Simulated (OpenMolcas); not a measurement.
# H2O: geometry relaxation (part 1 of 3)

- system: H2O, SMILES O
- method: CASSCF/ANO-RCC-VTZP, DKH2 (OpenMolcas 26.06)

The geometry comes from this level: PBE0-D4/def2-TZVP.

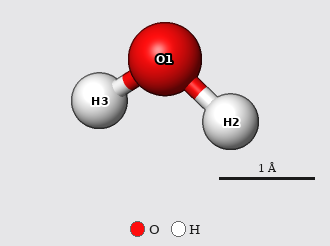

*The starting structure (ball-and-stick view, seen at a tilt; atoms are numbered from 1 in the order of the input).*

## Input file
```
&GATEWAY
  Coord
  3
  angstrom
  O       -0.302700       0.200200      -0.140600
  H        0.466500       0.548400       0.315300
  H       -0.163800      -0.748600      -0.174700
  Basis
  ANO-RCC-VTZP
  Group
  NoSym
>>> COPY $CurrDir/step2.RasOrb $Project.RasOrb
>>> EXPORT MOLCAS_MAXITER=40
>>> Do While

&SEWARD

&RASSCF
  FileOrb
  $Project.RasOrb
  Spin
  1
  Nactel
  10 0 0
  Inactive
  0
  Ras2
  7
  OrbListing
  Nothing
  OrbAppear
  Compact

&SLAPAF
>>> EndDo
```

Command:
```bash
export MOLCAS_MEM=1860
pymolcas step12.inp > step12.log
```

## Log
```
--- Start Module: gateway ---

                                              &GATEWAY

                       available to each process: 1.9 GB of memory, 1 thread

++    Symmetry information:
      ---------------------

                    Character Table for C1

                             E
                    a        1  x, y, xy, Rz, z, xz, Ry, yz, Rx, I
--

++    Basis set information:
      ----------------------

      Basis set label: O.ANO-RCC...4S3P2D1F.

      Electronic valence basis set:
      ------------------
      Associated Effective Charge   8.000000 au
      Associated Actual Charge      8.000000 au
      Nuclear Model: Point charge

      Shell  nPrim  nBasis  Cartesian Spherical Contaminant
         s      14       4        X
         p       9       3        X
         d       4       2                 X
         f       3       1                 X

      Basis set label: H.ANO-RCC...3S2P1D.

      Electronic valence basis set:
      ------------------
      Associated Effective Charge   1.000000 au
      Associated Actual Charge      1.000000 au
      Nuclear Model: Point charge

      Shell  nPrim  nBasis  Cartesian Spherical Contaminant
         s       8       3        X
         p       4       2        X
         d       3       1                 X
--

++    Molecular structure info:
      -------------------------

                    ************************************************
                    **** Cartesian Coordinates / bohr, angstrom ****
                    ************************************************

     Center  Label                x              y              z                     x              y              z
        1      O1              -0.572020       0.378323      -0.265695             -0.302700       0.200200      -0.140600
        2      H2               0.881557       1.036326       0.595831              0.466500       0.548400       0.315300
        3      H3              -0.309537      -1.414649      -0.330135             -0.163800      -0.748600      -0.174700

                    ***************************************
                    *    InterNuclear Distances / bohr    *
                    ***************************************

               1 O1            2 H2            3 H3
    1 O1       0.000000
    2 H2       1.813307        0.000000
    3 H3       1.813229        2.878089        0.000000

                    *******************************************
                    *    InterNuclear Distances / angstrom    *
                    *******************************************

               1 O1            2 H2            3 H3
    1 O1       0.000000
    2 H2       0.959561        0.000000
    3 H3       0.959519        1.523019        0.000000

                    **************************************
                    *    Valence Bond Angles / degree    *
                    **************************************
                          Atom centers                 Phi
                      2 H2       1 O1       3 H3       105.05
                      1 O1       2 H2       3 H3        37.47
                      1 O1       3 H3       2 H2        37.48
--

            Nuclear Potential Energy              9.17130075 au

--- Stop Module: gateway /rc=_RC_ALL_IS_WELL_ ---

>>> COPY step2.RasOrb step12.RasOrb

>>> EXPORT MOLCAS_MAXITER = 40

--- Start Module: seward ---

                                              &SEWARD

                       available to each process: 1.9 GB of memory, 1 thread

               SEWARD will generate:
                  Multipole Moment integrals up to order  2
                  Kinetic Energy integrals
                  Nuclear Attraction integrals (point charge)
                  One-Electron Hamiltonian integrals
                  Velocity integrals
                  Relativistic Douglas-Kroll-Hess integrals:
                    - Parametrization         : EXP
                    - DKH order of Hamiltonian: 2
                    - DKH order of Properties : 0
                         - multipole moment operators
                         - electric potential operators
                         - contact operators
                  Orbital angular momentum around ( -0.4760   0.3148  -0.2211 )
                  Velocity quadrupole around ( -0.4760   0.3148  -0.2211 )
                  Atomic mean-field integrals
                  Two-Electron Repulsion integrals

                   Integrals are discarded if absolute value <: 1.00E-14
                   Integral cutoff threshold is set to       <: 1.00E-16

            Nuclear Potential Energy              9.17130075 au

      Basis set specifications :
      Symmetry species         a
      Basis functions           58

--- Stop Module: seward /rc=_RC_ALL_IS_WELL_ ---
--- Module seward spent 1 second ---

--- Start Module: rasscf ---

                                              &RASSCF

                       available to each process: 1.9 GB of memory, 1 thread

      Header of the ONEINT file:
      --------------------------

      OrdInt status: non-squared

      Cartesian coordinates in angstrom:
      -----------------------------------------------------
      No.  Label        X            Y            Z
      -----------------------------------------------------
       1   O1        -0.30270000   0.20020000  -0.14060000
       2   H2         0.46650000   0.54840000   0.31530000
       3   H3        -0.16380000  -0.74860000  -0.17470000
      -----------------------------------------------------
      Nuclear repulsion energy =    9.17130075

++    Wave function specifications:
      -----------------------------

      Number of closed shell electrons           0
      Number of electrons in active shells      10
      Max number of holes in RAS1 space          0
      Max nr of electrons in RAS3 space          0
      Number of inactive orbitals                0
      Number of active orbitals                  7
      Number of secondary orbitals              51
      Spin quantum number                      0.0
      State symmetry                             1
--

++    Orbital specifications:
      -----------------------

      Symmetry species                           1
                                                 a
      Frozen orbitals                            0
      Inactive orbitals                          0
      Active orbitals                            7
      RAS1 orbitals                              0
      RAS2 orbitals                              7
      RAS3 orbitals                              0
      Secondary orbitals                        51
      Deleted orbitals                           0
      Number of basis functions                 58
--

++    CI expansion specifications:
      ----------------------------

      Number of CSFs                           196
      Number of spin combinations              231
      Number of determinants                   441
      Number of root(s) required                 1
      Root chosen for geometry opt.              1
      CI root used                               1

      highest root included in the CI            1
      max. size of the explicit Hamiltonian    196
--

++    Optimization specifications:
      ----------------------------

      RASSCF algorithm: Conventional
      Maximum number of macro iterations       200
      Maximum number of SX iterations          100
      Threshold for RASSCF energy            1.000E-08
      Threshold for max MO rotation          1.000E-01
      Threshold for max BLB element          1.000E-04
      Level shift parameter                  5.000E-01
      Make Quasi-Newton update
--

      The MO-coefficients are taken from the file:
      step12.RasOrb
      Title: RASSCF average (pseudo-natural) orbitals

      Total molecular charge    0.00

      ************************************************************************************************************************
      *                                            Wave function control section                                             *
      ************************************************************************************************************************

                                         RASSCF iterations: Energy and convergence statistics
                                         ----------------------------------------------------

          iter iter root      energy       change     param      element    value   shift minimum  type update hh:mm:ss
 Nr of preliminary CI iterations:   1
        1   1    3    1   -76.17150883    0.00E+00   4.58E-06    4  19 1  1.75E-06   0.00   0.00    SX    NO    0:00:00
        2   1    3    1   -76.17150883   -1.64E-11  -2.28E-06    4  19 1  6.42E-07   0.00   0.00    SX    NO    0:00:00
        3   1    3    1   -76.17150883   -3.27E-12   1.23E-06    4  19 1  3.26E-07   0.00   0.00    SX    NO    0:00:00
        4   1    2    1   -76.17150883   -9.95E-13   7.27E-07    4  19 1  1.75E-07   0.00   0.00    SX    NO    0:00:00
      Convergence after  4 iterations
        5   1    2    1   -76.17150883    8.53E-14   7.27E-07    4  19 1  9.31E-08   0.00   0.00    SX    NO    0:00:00

      ************************************************************************************************************************
                                                      Wave function printout:
                       occupation of active orbitals, and spin coupling of open shells (u,d: Spin up or down)
      ************************************************************************************************************************

      Note: transformation to natural orbitals
      has been made, which may change the order of the CSFs.

      printout of CI-coefficients larger than  0.05 for root  1
      energy=     -76.171509
      conf/sym  1111111     Coeff  Weight
             1  2222200  -0.98898 0.97808
             6  2220220   0.07185 0.00516
            26  22ud2ud   0.08429 0.00711
            85  2202202   0.07368 0.00543

      Natural orbitals and occupation numbers for root  1
      sym 1:   1.999994   1.999144   1.978098   1.979088   1.999538   0.021810   0.022329

      ************************************************************************************************************************
      *                                                    Final results                                                     *
      ************************************************************************************************************************

++    Final optimization conditions:
      ------------------------------

      Average CI energy                             -76.17150883
      RASSCF energy for state  1                    -76.17150883
      Super-CI energy                                -0.00000000
      RASSCF energy change                            0.00000000
      Max change in MO coefficients              -6.366E-07
      Max non-diagonal density matrix element     7.274E-07
      Maximum BLB matrix element                  9.312E-08
      (orbital pair   4,  19 in symmetry   1)
      Norm of electronic gradient            2.064E-07
--

      Final state energy(ies):
      ------------------------

::    RASSCF root number  1 Total energy:    -76.17150883
      Von Neumann Entropy (Root   1) =  0.17516

      Mulliken population analysis for root number:  1
      -----------------------------------------------

++    Molecular charges:
      ------------------

      Mulliken charges per centre
      ---------------------------

                O1      H2      H3
      Total    8.3021  0.8490  0.8490

      N-E     -0.3021  0.1510  0.1510

      Total electronic charge=   10.000000

      Total            charge=   -0.000000
--

      Expectation values of various properties for root number:  1
      -----------------------------------------------------------

++    Molecular properties:
      ---------------------

      Charge (e):
                      =   -0.0000
      Dipole Moment (debye):
      Origin of the operator (angstrom)=   -0.2519    0.1666   -0.1170
                   X=  1.4130E+00               Y= -9.3455E-01               Z=  6.5631E-01           Total=  1.8168E+00
      Quadrupole Moment (debye*angstrom):
      Origin of the operator (angstrom)=   -0.2519    0.1666   -0.1170
                  XX= -6.1611E+00              XY=  5.7322E-01              XZ=  8.2888E-01              YY= -4.8512E+00
                  YZ=  6.2303E-01              ZZ= -7.0525E+00
      In traceless form (debye*angstrom)
                  XX= -2.0923E-01              XY=  8.5983E-01              XZ=  1.2433E+00              YY=  1.7556E+00
                  YZ=  9.3455E-01              ZZ= -1.5464E+00
--

      LoProp population analysis for root number:  1
      -----------------------------------------------

++    LoProp analysis:
      ----------------

++    Static properties:
      ------------------

      LoProp Charges per center

                   O1       H2       H3
      Nuclear      8.0000   1.0000   1.0000
      Electronic  -8.6577  -0.6712  -0.6711

      Total       -0.6577   0.3288   0.3289
--

      Natural Bond Order analysis for root number:  1

++    Natural Bond Order analysis
      ---------------------------
      Based on LoProp computed density
      -------------------------------------------------------------------------------------
      Atom A       Atom B       Bond Order
      -------------------------------------------------------------------------------------
      NBO located      0.999 non-bonded electrons on atom O1
      The remaining    4.696 electrons are to be considered as diffuse
--

--

      Average orbitals are written to the RASORB file
      Natural orbitals for root   1 are written to the RASORB.1 file
      Spin density orbitals for root   1 are written to the SPDORB.1 file

--- Stop Module: rasscf /rc=_RC_ALL_IS_WELL_ ---
--- Module rasscf spent 1 second ---

--- Start Module: slapaf ---

                                              &SLAPAF

                       available to each process: 1.9 GB of memory, 1 thread

--- Stop Module: slapaf /rc=_RC_INVOKED_OTHER_MODULE_ ---

--- Start Module: alaska ---

                                              &ALASKA

                       available to each process: 1.9 GB of memory, 1 thread

                     Threshold for contributions to the gradient: 1.000E-07

                    ********************************************
                    * Symmetry Adapted Cartesian Displacements *
                    ********************************************

           Irreducible representation : a
           Basis function(s) of irrep: x, y, xy, Rz, z, xz, Ry, yz, Rx, I

 Basis Label        Type   Center Phase
   1   O1           x         1     1
   2   O1           y         1     1
   3   O1           z         1     1
   4   H2           x         2     1
   5   H2           y         2     1
   6   H2           z         2     1
   7   H3           x         3     1
   8   H3           y         3     1
   9   H3           z         3     1

                     No automatic utilization of translational and rotational invariance of the energy is employed.

 Conventional ERI gradients!

 **************************************************
 *              Molecular gradients               *
 **************************************************

  Irreducible representation: a
 ------------------------------------------------------------------------------------------
                              X                       Y                       Z
 ------------------------------------------------------------------------------------------
  O1                6.14148962199712E-03   -4.10016871981855E-03    2.84822959037156E-03
  H2               -2.99218447451555E-03    2.18410375226430E-03   -1.36622196080149E-03
  H3               -3.14930514748080E-03    1.91606496755137E-03   -1.48200762956406E-03
 ------------------------------------------------------------------------------------------

--- Stop Module: alaska /rc=_RC_ALL_IS_WELL_ ---
--- Module alaska spent 3 seconds ---

--- Start Module: slapaf ---

                                              &SLAPAF

                       available to each process: 1.9 GB of memory, 1 thread

++       Slapaf input parameters:
         ------------------------

 Maximum number of iterations:                40
 Convergence test a la Schlegel.
 Convergence criterion on gradient/para.<=: 3.0E-04
 Convergence criterion on step/parameter<=: 3.0E-04
 Convergence criterion on energy change <=: 0.0E+00
 Parameters for step-restricted optimization
 Maximum step length (initial seed):       3.00E-01

 -RFO activated with parameters:
   Maximum number of data points used in RFO:      5
 Line search is performed

 -Optimization for minimum.
  Optimization method: RS-RFO.

 -Initial Hessian guessed by Hessian Model Function (HMF).
  HMF augmented with weak interactions.

 -Hessian update method: Broyden-Fletcher-Goldfarb-Shanno
  Maximum number of points in Hessian update:  5

 -Relaxation will be done on non-redundant internal coordinates, based on
  force constant weighted redundant internal coordinates.

--
```

Cost: the OpenMolcas run behind this (3 atoms in its input) took 20 s (wall time) on one thread of Intel Xeon Platinum 8375C (Ice Lake). The host was shared with other jobs, which can slow a run.
